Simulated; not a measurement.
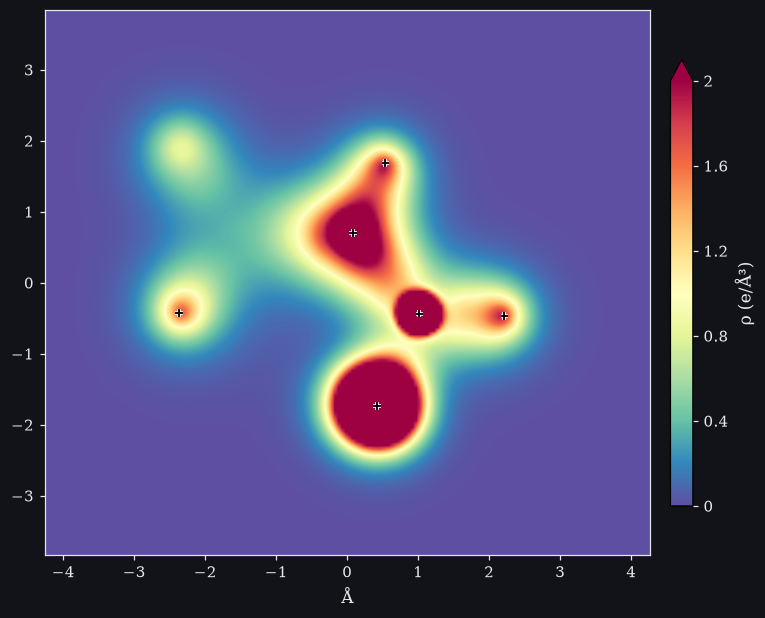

The total electron density on a plane through atoms (crosses mark nuclei in the plane).

Level of theory: isolated molecule in a Gaussian basis; Kohn-Sham density functional theory, functional PBE0.

Candidates:
A. C$_{2}$H$_{9}$BrSi$_{2}$
B. CH$_{5}$GaO
C. CH$_{5}$BFLiSi

Which system is this?

Candidate C: CH$_{5}$BFLiSi on the plane of atoms C1, B2 and F3, which holds C, B, F and H. B–F (1.43 Å): the density is about 1.6 e/Å³ at the midpoint. C–B (1.47 Å): the density is about 1.6 e/Å³ at the midpoint.

Time and hardware: 3 timed runs behind this (inputs of 8 to 14 atoms) took 7.5 to 19 s of wall time each, on 2 threads of Intel Xeon at 2.5 GHz (Skylake/Cascade Lake). The hosts were shared, and the program was a development build.
